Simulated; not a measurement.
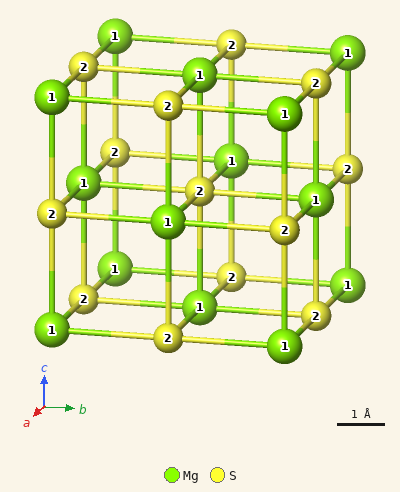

Figure 1. The structure (ball-and-stick view of the cell 4 times as large as that of the calculation, set on its symmetry axes, seen slightly off an axis; atoms are numbered from 1 in the order of the input).

# Wannier-function calculation of MgS

System: MgS (2 atoms in the cell).
Method: maximally localised Wannier functions of PBE bands, plane waves, PAW, no spin polarisation.

The structure was built on a prototype by a generator. The geometry comes from this level: r2SCAN. It belongs to a series of runs on one base structure; here: all s p, disentangled. Figures and captions count atoms from 1; the log counts them from 0 in places.

The input
```yaml
crystal:
  lattice:
    - [0.0, 2.601517937, 2.601517937]
    - [2.601517937, 0.0, 2.601517937]
    - [2.601517937, 2.601517937, 0.0]
  atoms:
    - { symbol: Mg, position: [0.0, 0.0, 0.0] }
    - { symbol: S, position: [0.5, 0.5, 0.5] }
kpoints:
  mp_grid: { grid: [6, 6, 6] }
  band_path:
    path:
      - [[0.0, 0.0, 0.0], [0.5, 6.013027798006e-35, 0.5], [0.625, 0.25, 0.625]]
      - [[0.375, 0.375, 0.75], [0.0, 0.0, 0.0], [0.5, 0.5, 0.5], [0.5, 0.25, 0.75], [0.5, 6.013027798006e-35, 0.5]]
    npoints: 10
hamiltonian:
  xc: pbe
scf:
  occupations: { method: fixed }
  n_extra_bands: 8
output:
  forces: false
  stress: false
  eigenvalues: true
  wannier:
    kmesh: [6, 6, 6]
    projections:
      - { species: S, l: s, shell: 3 }
      - { species: S, l: p, shell: 3 }
      - { species: Mg, l: s, shell: 3 }
      - { species: Mg, l: p, shell: 3 }
    minimise: true
    write_hr: true
    conv_tol: 1.0e-08
    max_iter: 3000
    disentanglement: { window: [-19.61, 25.18], frozen_window: [-1.61, 10.68] }
  write_density: true
  write_potential: true
  elf: true
  volumetric_format: npy
```

File wannier.win
```
! dft wannier90 interface
! projections by site (counted from 0) and shell: 1 3S, 1 3P, 0 3S, 0 3P
! states of the run's bands (counted from 1): 1-18
num_bands = 18
num_wann  = 8
num_iter  = 2000
conv_tol = 1e-8
conv_window = 5
dis_win_min = -19.61
dis_win_max = 25.18
dis_froz_min = -1.61
dis_froz_max = 10.68
dis_num_iter = 10000
guiding_centres = true
write_hr = true

begin unit_cell_cart
Ang
                      0.0              2.601517937              2.601517937
              2.601517937                      0.0              2.601517937
              2.601517937              2.601517937                      0.0
end unit_cell_cart

begin atoms_frac
Mg                       0.0                      0.0                      0.0
S                        0.5                      0.5                      0.5
end atoms_frac

mp_grid = 6 6 6
```

Machine: 4 threads of Arm Neoverse V2, 24 GiB of memory available, shared host.

Launched with:
```bash
dft run input.yaml --threads 4 --pin off --max-ram 3686MiB --backend cpu --events-out ev --progress --plain --runs-dir out
```

Output
```
Mg: the file doesn't list 3p, so it is added from the neutral free atom; the dataset's partial waves leave at most 1.8e-2 of an orbital's norm unspanned inside its sphere
scf.n_extra_bands = 8 over 8 filled bands (N_el = 16.0): the run solves 16 bands
Engine: dft, aarch64-unknown-linux-gnu
Pseudopotentials: kind: paw
Pseudopotential: Mg, paw, valence charge 10, recommended cutoff 420 eV (normal), Mg.paw
Pseudopotential: S, paw, valence charge 6, recommended cutoff 420 eV (normal), S.paw
Functional definition: PBE
  parameter kappa = 0.804
  parameter beta = 0.06672455060314922
  exchange = pbe_x(kappa = kappa, mu = beta*pi^2/3)
  correlation = pbe_c(beta = beta)
Crystal: 2 atoms, lattice volume = 35.214 Å³
Basis set: ecut = 420 eV, 701 PW (Γ)
Bands: 16, of which v1, the nominal top of the filled ones, is band 8 counted from 1 (7 counted from 0)
Symmetry: 48 space group operations
Space group: Fm-3m (ITA 225), of the structure as read, at distance tolerance 3.3e-5 Å
k-points: 16 of 216
Non-local potential: Mg, projectors of the file, l = 0: 3, l = 1: 2, l = 2: 1
Non-local potential: S, projectors of the file, l = 0: 2, l = 1: 2, l = 2: 2
PAW form: soft (Blöchl's): semilocal exchange-correlation on the pseudo side does not see the compensation charge
PAW one-centre angular grid: Mg, 110 points (default); XC on 64 Gauss nodes
PAW one-centre angular grid: S, 110 points (default); XC on 64 Gauss nodes
Initial density: superposition of atomic densities (neutral atoms: chi_scale 0, normalization atom), corrected by the library's trained network
Initial wavefunctions: pseudopotential atomic-orbital guess
Functional: x = pbe(κ = 0.804, μ = 0.2195149727645171), c = pbe(β = 0.06672455060314922)
SCF iter   1: F=—  HF=-2828.744333 eV  |F-HF|=—  |Δ(HF+E_count)|=         —  Δρ=3.67e-4  dr2=2.36e-5  ethr=1.77e-3  ⟨swp⟩=5.3  Hψ=1222  notcnv=0  defer=88
preconditioner: auto → none  [insulator: Δε(μ)=2.782 eV  Ē_g=15.083 eV  n_scr=8 (ndim 8)  ℏωp=17.7 eV  f_vac=0.000  ε∞_Penn≈2.4]
SCF iter   2: F=—  HF=-2828.744174 eV  |F-HF|=—  |Δ(HF+E_count)|=   1.59e-4  Δρ=3.27e-4  dr2=5.29e-5  ethr=1.48e-7  ⟨swp⟩=3.0  Hψ=583  notcnv=0  defer=92
SCF iter   3: F=—  HF=-2828.744171 eV  |F-HF|=—  |Δ(HF+E_count)|=   2.17e-6  Δρ=1.48e-4  dr2=6.18e-6  ethr=1.48e-7  ⟨swp⟩=2.0  Hψ=269  notcnv=0  defer=93
SCF iter   4: F=—  HF=-2828.744191 eV  |F-HF|=—  |Δ(HF+E_count)|=   1.98e-5  Δρ=9.05e-5  dr2=4.41e-6  ethr=3.86e-8  ⟨swp⟩=2.0  Hψ=275  notcnv=0  defer=94
SCF iter   5: F=—  HF=-2828.744190 eV  |F-HF|=—  |Δ(HF+E_count)|=   1.19e-6  Δρ=4.62e-5  dr2=1.20e-6  ethr=2.76e-8  ⟨swp⟩=1.0  Hψ=211  notcnv=0  defer=93
SCF iter   6: F=—  HF=-2828.744190 eV  |F-HF|=—  |Δ(HF+E_count)|=   3.92e-7  Δρ=1.36e-5  dr2=1.05e-7  ethr=7.50e-9  ⟨swp⟩=2.0  Hψ=249  notcnv=0  defer=93
SCF iter   7: F=-2828.744190 eV  HF=-2828.744190 eV  |F-HF|=3.71e-9  |Δ(HF+E_count)|=   3.47e-8  Δρ=2.94e-6  dr2=5.10e-9  ethr=6.25e-10  ⟨swp⟩=6.9  Hψ=1159  notcnv=0
SCF 1 converged in 7 iterations: F = -2828.744190 eV  dr2 = 5.10e-9
  greatest PAW one-centre occupation: 1.000 electrons in one spin orbital (limit 2), on the Mg atom at site 0 (counted from 0), in its partial waves of l = 0
```

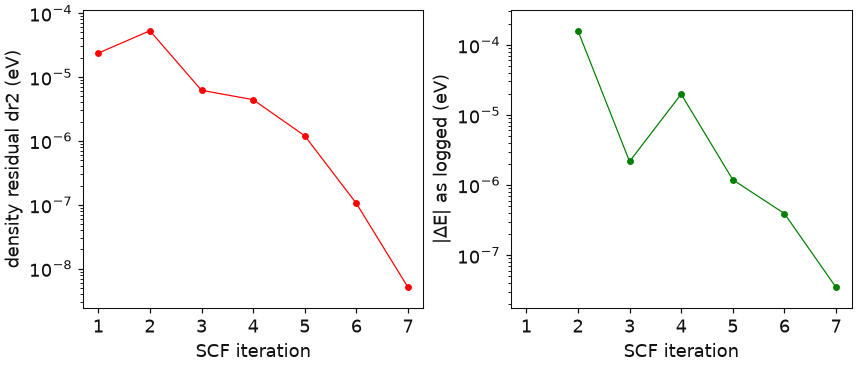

Figure 2. Convergence of the self-consistent field: density residual dr2 and size of the energy change against the SCF iteration. The residual comes down, with one marked jump up, by a factor of about 2, at step 2.

```
NSCF: frozen V_eff on 62 k-points
NSCF: frozen V_eff on 19 k-points
the Wannier pass solved 19 of the 216 points of its mesh, and has the states at the others by symmetry: states obtained by the crystal's operations at points that were solved too leave a residual of 4.16e-13 eV (read by the count's bands and the next), within 4.17e-6 eV
NSCF: frozen V_eff on 19 k-points
the Wannier pass solved 19 of the 216 points of its mesh, and has the states at the others by symmetry: states obtained by the crystal's operations at points that were solved too leave a residual of 3.17e-13 eV (read by the count's bands and the next), within 4.17e-6 eV
SCF converged after 7 iterations
Free energy (F): -2828.744190 eV
Harris-Foulkes:  -2828.744190 eV  (|F-HF|=3.71e-9)
Internal energy: -2828.744190 eV  (E = F + TS)
E sigma→0 (E₀):  -2828.744190 eV
Fermi energy:    6.393042 eV
--- Per-component energies (eV) ---
  E_band       = -331.785114
  E_kinetic    = 185.313233
  E_local      = -1665.858560  (includes V_loc(G=0)·N_el)
  E_nonlocal   = 123.406157
  E_hartree    = 593.018561
  E_xc         = -127.752731
  E_vxc        = -127.046562  (∫ρ·V_xc dr)
  E_paw        = -893.077842  (= ΣΔE_a)
  E_vpaw       = -33.636332  (= ΣTr[D̂ρ^β])
  E_aug_tail   = -0.000002  (compensation charges beyond the density's cutoff)
  E_ewald      = -1043.793004
  E_smearing   = -0.000000  (= −TS)
  E_closure    = 0.000000  (closes the sum)
  Σ components = -2828.744190   (vs F -2828.744190, Δ=0.00e0)
--- Band table (eV; the first three rows and the last of 16) ---
  k-point 0: bands = ["-68.3299", "-35.0815", "-35.0815", "-35.0815", "-6.2737", "6.3930", "6.3930", "6.3930", "10.1155", "14.3079", "14.3079", "14.3079", "16.6514", "16.6514", "18.9300", "19.6460"]
  k-point 1: bands = ["-68.3298", "-35.0831", "-35.0817", "-35.0817", "-6.0084", "4.7672", "6.2242", "6.2242", "11.2099", "14.0272", "14.5707", "14.5707", "15.9877", "15.9877", "18.8530", "21.3316"]
  k-point 2: bands = ["-68.3297", "-35.0864", "-35.0822", "-35.0822", "-5.3685", "2.5565", "5.9318", "5.9318", "11.1755", "13.7114", "13.7114", "15.7387", "17.8263", "17.8263", "17.9628", "25.1567"]
  k-point 15: bands = ["-68.3295", "-35.0865", "-35.0848", "-35.0840", "-4.5622", "2.6509", "3.8197", "4.1844", "10.8083", "12.5976", "15.5324", "16.1635", "20.2160", "21.3892", "21.7303", "22.0397"]
Wannier search: line search 1 of at most 3000: gauge-dependent spread (as the search counts it) 5.5006407 Å², largest recent change 2.8e0 Å² and fall left 2.7e-2 Å² against conv_tol 1.0e-8 Å², 0 stops escaped
Wannier search: line search 100 of at most 3000: gauge-dependent spread (as the search counts it) 2.9806589 Å², largest recent change 4.5e-6 Å² and fall left 5.8e-8 Å² against conv_tol 1.0e-8 Å², 1 stop escaped
```

File rho_z.tsv
```
# z_ang	rho[e/angstrom^3]
# format = dft-planar-average/11
# lattice	0.000000000	2.601517937	2.601517937
# lattice	2.601517937	0.000000000	2.601517937
# lattice	2.601517937	2.601517937	0.000000000
# sites	2
# site	12	0.000000000	0.000000000	0.000000000
# site	16	2.601517937	2.601517937	2.601517937
0.000000	1.168347e0
0.147164	1.056507e0
0.294328	7.856343e-1
0.441492	4.976242e-1
0.588656	3.057204e-1
0.735820	2.331212e-1
0.882984	2.375996e-1
1.030149	2.711522e-1
1.177313	3.078937e-1
1.324477	3.364720e-1
1.471641	3.519748e-1
1.618805	3.562028e-1
1.765969	3.555472e-1
1.913133	3.555472e-1
2.060297	3.562028e-1
2.207461	3.519748e-1
2.354625	3.364720e-1
2.501789	3.078937e-1
2.648953	2.711522e-1
2.796117	2.375996e-1
2.943282	2.331212e-1
3.090446	3.057204e-1
3.237610	4.976242e-1
3.384774	7.856343e-1
3.531938	1.056507e0
```

File v_z.tsv
```
# z_ang	v_es[eV]	v_tot[eV]
# format = dft-planar-average/11
# xc	pbe
# density_cutoff_ev	1680
# datasets	Mg=:simpson_from_first_knot:soft	S=:simpson_from_first_knot:soft
# lattice	0.000000000	2.601517937	2.601517937
# lattice	2.601517937	0.000000000	2.601517937
# lattice	2.601517937	2.601517937	0.000000000
# sites	2
# site	12	0.000000000	0.000000000	0.000000000
# site	16	2.601517937	2.601517937	2.601517937
0.000000	-4.214475e-1	-9.038468e0
0.147164	-4.679336e-2	-8.684734e0
0.294328	9.827585e-1	-7.709766e0
0.441492	2.399850e0	-6.378092e0
0.588656	3.819963e0	-5.060274e0
0.735820	4.836346e0	-4.176531e0
0.882984	5.119488e0	-4.112881e0
1.030149	4.660307e0	-4.869285e0
1.177313	3.818269e0	-6.062816e0
1.324477	3.032509e0	-7.252284e0
1.471641	2.520696e0	-8.160193e0
1.618805	2.265354e0	-8.728483e0
1.765969	2.168952e0	-9.001779e0
1.913133	2.168952e0	-9.001779e0
2.060297	2.265354e0	-8.728483e0
2.207461	2.520696e0	-8.160193e0
2.354625	3.032509e0	-7.252284e0
2.501789	3.818269e0	-6.062816e0
2.648953	4.660307e0	-4.869285e0
2.796117	5.119488e0	-4.112881e0
2.943282	4.836346e0	-4.176531e0
3.090446	3.819963e0	-5.060274e0
3.237610	2.399850e0	-6.378092e0
3.384774	9.827585e-1	-7.709766e0
3.531938	-4.679336e-2	-8.684734e0
```

File wannier.spreads.toml
```
omega_i_ang2 = 11.438952342273012
omega_d_ang2 = 0.012861995525385927
omega_od_ang2 = 2.967781746833149
omega_total_ang2 = 14.419596084631547
least_projectability = 0.8382360908022595
b_vectors_match_mmn = true
n_iter = 122
converged = true
rejected_fitted_steps = 2
dis_converged = true
dis_n_iter = 111
dis_n_moved = 0
dis_level_miss = 0.004525932470748386

[[wannier]]
r = [2.3355611744965743, 2.3408107274051253, 2.34623154164644]
spread = 1.125261710128843

[[wannier]]
r = [2.8568018701373576, 2.862199633883734, 2.3355342121190685]
spread = 1.1252653540017192

[[wannier]]
r = [2.346205244110281, 2.862198432543931, 2.867475488958943]
spread = 1.1252837491807846

[[wannier]]
r = [2.867502950083185, 2.340862929063634, 2.8568286063803625]
spread = 1.125286506568827

[[wannier]]
r = [0.02485187985422258, -0.40352045976957973, 0.5636822459827634]
spread = 2.4796153065087627

[[wannier]]
r = [0.5647451222999915, 0.4021313562670164, -0.022972056200742906]
spread = 2.4796238058090534

[[wannier]]
r = [-0.5654785011184934, 0.4009103845563399, 0.025959291125995897]
spread = 2.479624748391668

[[wannier]]
r = [-0.02408361977065585, -0.3995208936956616, -0.5665345292526607]
spread = 2.479634904041548

[[curvature_check]]
after_line_search = 12
omega_tilde_before_ang2 = 5.415157255110799
krylov_steps = 82
lowest_ritz_value_ang2 = -2.0358411939070016
residual_ang2 = 1.2814514996479107e-16
settled = true
first_negative_step = 3
curvature_along_ang2 = -1.105968522626626
angle_rad = 1.5707963267948968
omega_tilde_after_ang2 = 3.4695225873545397
outcome = "escaped"

[[curvature_check]]
after_line_search = 122
omega_tilde_before_ang2 = 2.9806437423585352
krylov_steps = 54
lowest_ritz_value_ang2 = 0.0010168029144386162
residual_ang2 = 4.073030081047592e-12
settled = true
outcome = "no-negative-curvature"
```

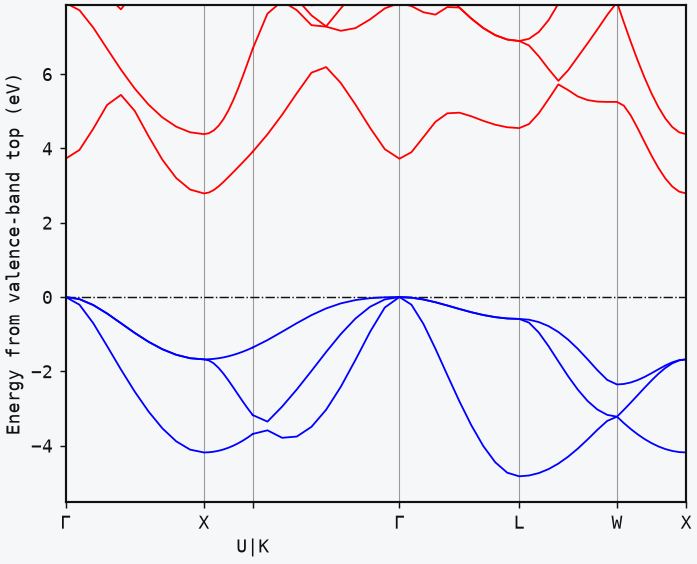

Figure 3. Band structure along Γ–X–U|K–Γ–L–W–X, with energies from the valence-band top. There is a gap of 2.79 eV on this path, indirect, from Γ to X.

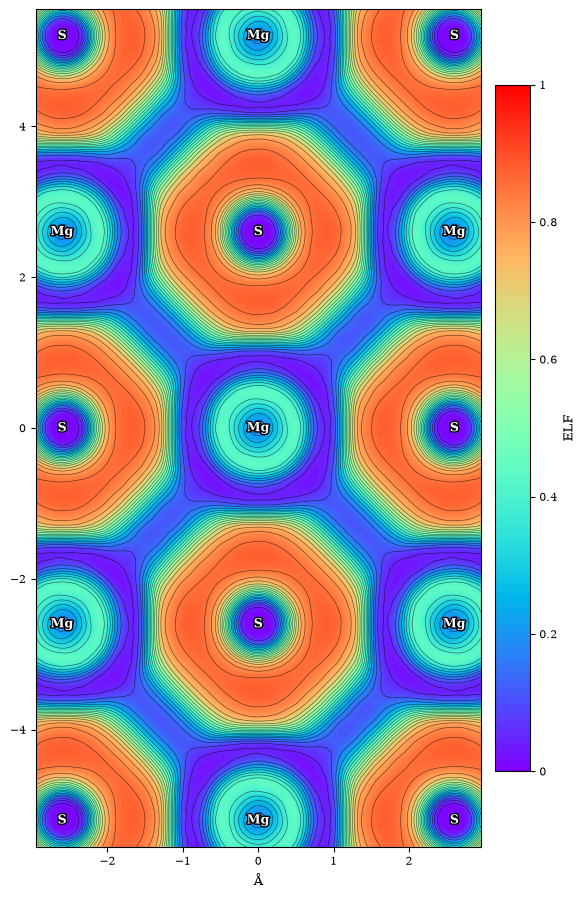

Figure 4. Electron localisation function on the (100) plane of the conventional cell. Atoms in the plane: Mg and S. Mg–S (2.60 Å): the ELF is about 0.75 at the midpoint (a largely ionic contact). In a PAW calculation such maps are meaningful between the atoms, not at the nuclei.

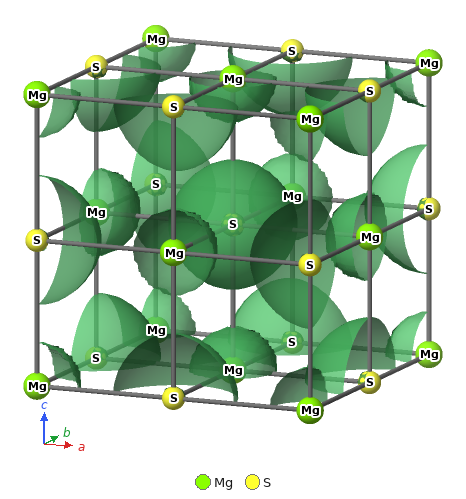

Figure 5. Isosurface of the valence charge density (pseudo) at 0.4 e/Å³ (green), seen slightly off an axis. Sticks mark near contacts. The outline is the cell set on symmetry axes. At this value the density breaks into separate islands; it holds about 75 % of the electrons treated as valence (semicore included). It is pinched off along the Mg–S (2.60 Å) contacts. On the grid the lowest density along these lines, outside the cores, is 0.17 e/Å³ (Mg–S, 2.60 Å).

Results in brief

| quantity | value |
| --- | --- |
| outcome | converged |
| space group (tolerance 0.01 Å) | Fm-3m (225) |
| electrons treated | 16 |
| free energy | −2828.7442 eV |
| total spread of the Wannier functions | 14.420 Å² |
| Fermi energy | 6.393 eV |
| gap on the k-point mesh | 2.79 eV |
| wall time | 2.4 s (CPU time 7.1 s) |
| peak memory | 0.32 GiB |
